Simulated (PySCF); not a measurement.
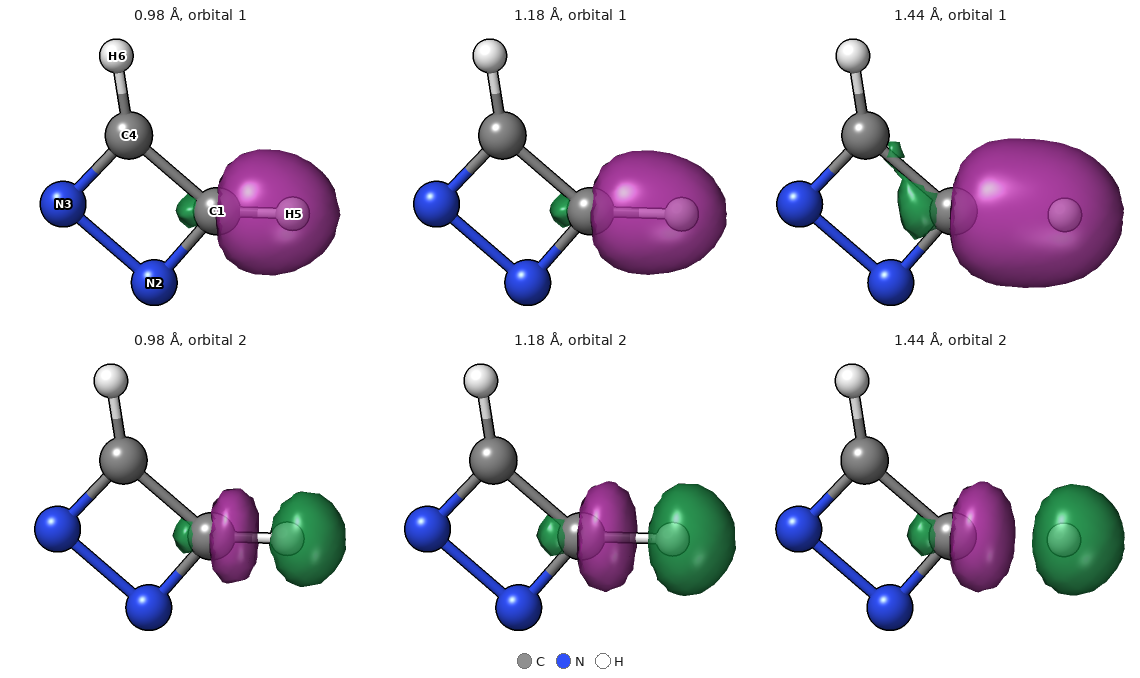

Figure 1: C₂H₂N₂, SMILES `C1=NN=C1`. Rigid stretch of the C1–H5 bond. The two CASSCF(2,2) natural orbitals nearest half filling (orbital 1 the more occupied).

Level of theory: def2-SVP basis (PySCF), at a geometry from GFN2-xTB. No frequency check shows the geometry to be a minimum.

Question: How do the occupations change along the stretch?

Answer: 0.98 Å: 1.99 and 0.01; 1.18 Å: 1.98 and 0.02; 1.44 Å: 1.95 and 0.05. At the longest distance computed (3.00 Å) they are 1.27 and 0.73, and the effective number of unpaired electrons is 1.7.

UHF's ⟨S²⟩ passes 1 along the scan (up to 1.99), so it also polarises electrons outside the stretched bond; its energy lowering isn't due to that bond alone.

UHF already breaks spin symmetry near equilibrium here (⟨S²⟩ = 0.95 at 1.07 Å), for reasons apart from this bond.

Question: How much energy does the stretch cost?

Answer: By CASSCF, 4.5 eV from the lowest point of the scan (1.07 Å) to 3.00 Å; RHF gives 7.6 eV from its own lowest point. The fragments aren't relaxed and dynamic correlation is missing, so this isn't a bond dissociation energy.

Run time: 44 s on 1 thread of Intel(R) Xeon(R) Platinum 8488C (Sapphire Rapids), with other jobs on the host, peak memory 0.18 GiB.
